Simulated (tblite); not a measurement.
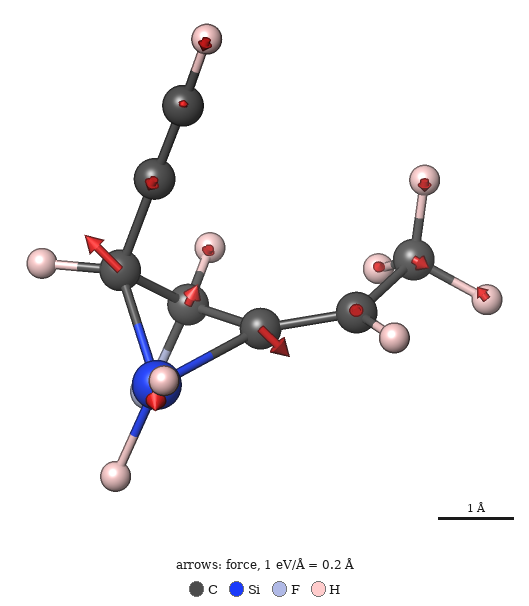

Starting geometry of C₇H₉FSi with the computed forces as red arrows. A ball-and-stick model, seen at a tilt.

Theory: tblite 0.8.0, GFN2-xTB geometry optimisation, gas phase. 

Q: What follows when this structure is relaxed?

A: It isn't relaxed: the largest force vector, on a C atom, is 3.41 eV/Å. The final displacements have little in common with the starting forces (cosine between the two patterns 0.16). The energy falls by 27.8 kcal/mol in 164 geometry steps. The atom that moves furthest after the best rigid fit is an H atom (2.58 Å). By element the largest moves are H 2.58 Å, F 2.15 Å, C 1.85 Å, Si 0.63 Å. Some distances before and after: F–Si 2.522 → 3.595 Å, C–Si 1.846 → 1.937 Å, C–Si 1.835 → 1.887 Å, C–C 1.484 → 1.434 Å. Among the angles between lasting bonds that change: C–C–C 86.1° → 99.1°, F–C–H 116.5° → 106.1°, C–Si–C 67.7° → 75.0°. Among other motions, torsion angles change about C–C by about 60°, C–C by about 60°, C–Si by about 50°. The run took 1.4 s on 1 thread of Arm Neoverse V1, on a shared host.
